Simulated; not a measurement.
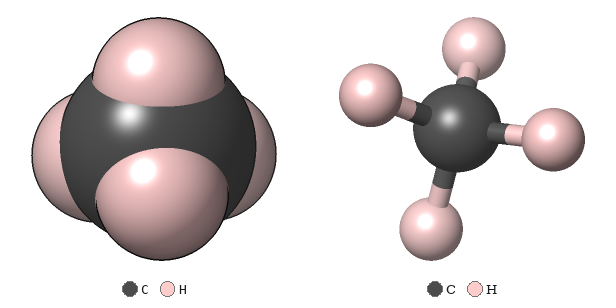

The same structure drawn twice, from different directions.

Describe the molecule.

It has 5 atoms: 1 carbon and 4 hydrogen (CH4). This geometry has Td symmetry. Coordination: 1 C tetrahedral.

More results for the same structure follow; atom numbers are the same in all pictures, views and colours differ. The geometry was computed by an optimisation with PBE0-D4/def2-TZVP.

**Geometry**

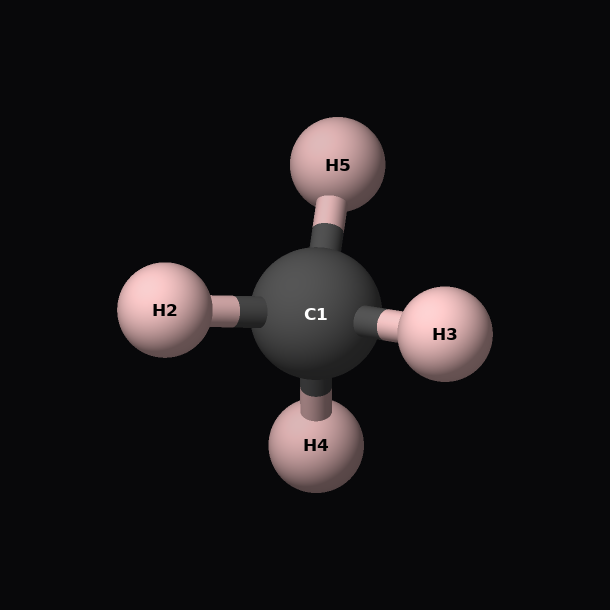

Numbered structure.

Which atoms are bonded, and how long are the bonds?

```tsv
bond	length (Å)
C1–H2	1.090
C1–H3	1.090
C1–H4	1.090
C1–H5	1.090
```

**Vibrations**

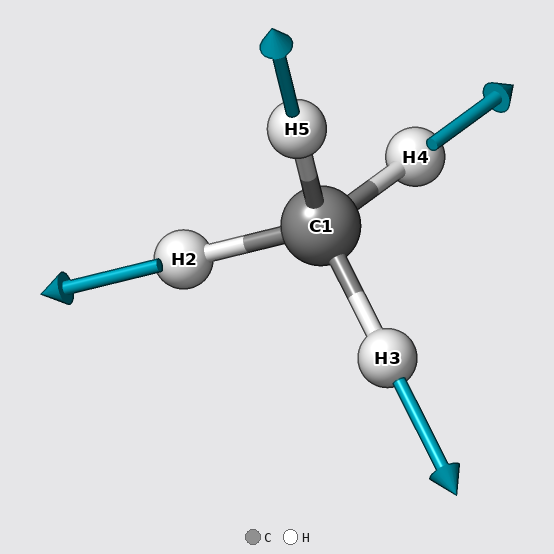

The arrows show one normal mode. Harmonic vibrations computed with RKS PBE0-D4/def2-TZVP at a stationary point of the same level.

> Describe the motion.

Mostly in-phase stretching of 4 C–H bonds.

> At what wavenumber does it lie?

3047 cm⁻¹; it is mode 6 of 9 counted from the lowest.

**Electronic properties**

Properties computed with CCSD(T)/CBS estimate, frozen core: CCSD(T) correlation extrapolated from def2-TZVPP and def2-QZVPP.

> What is the T1 diagnostic?

0.007.

**Thermal motion**

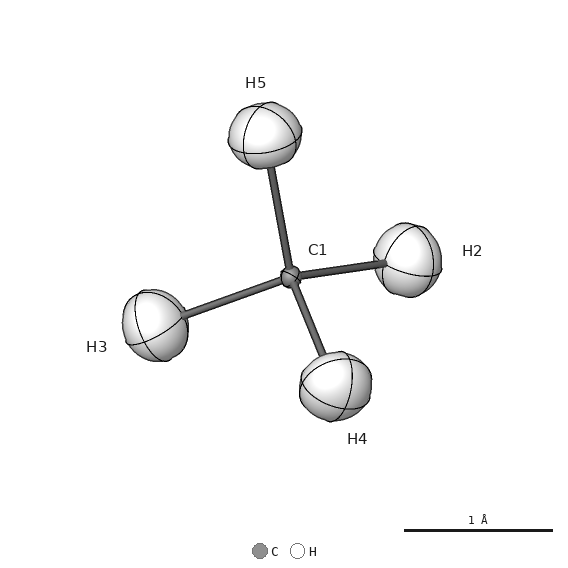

Displacement ellipsoids at the 50 % level, enlarged 2 times, from the internal vibrations of the free molecule (harmonic, no overall translation or rotation; no half-axis is drawn under 0.075 Å). Vibrations computed with RKS PBE0-D4/def2-TZVP. Temperature: 0 K (zero-point motion alone).

> Which atom has the largest mean-square displacement?

H2, H3, H4, H5, with U_eq = 0.0061 Å².

Give the displacement parameters, one line for each set of equivalent atoms.

```tsv
atom	U_eq (Å²)	rms amplitudes (Å)
C1	0.00021	0.014, 0.014, 0.014
H2, H3, H4, H5	0.0061	0.071, 0.081, 0.081
```

Wall-clock times with 5 atoms in the input, where recorded: PBE0-D4/def2-TZVP relaxation, 1 s; PBE0-D4/def2-TZVP vibrational analysis, 3 s. They ran on 4 threads of AMD EPYC 7R13. Launch command: `dft run in.yaml --threads 4 --pin off --events-out ev --progress --plain --max-ram 66560MiB --backend cpu`. The times give a sense of scale, and aren't a controlled comparison. The hosts were shared with other jobs. The program was a development build.
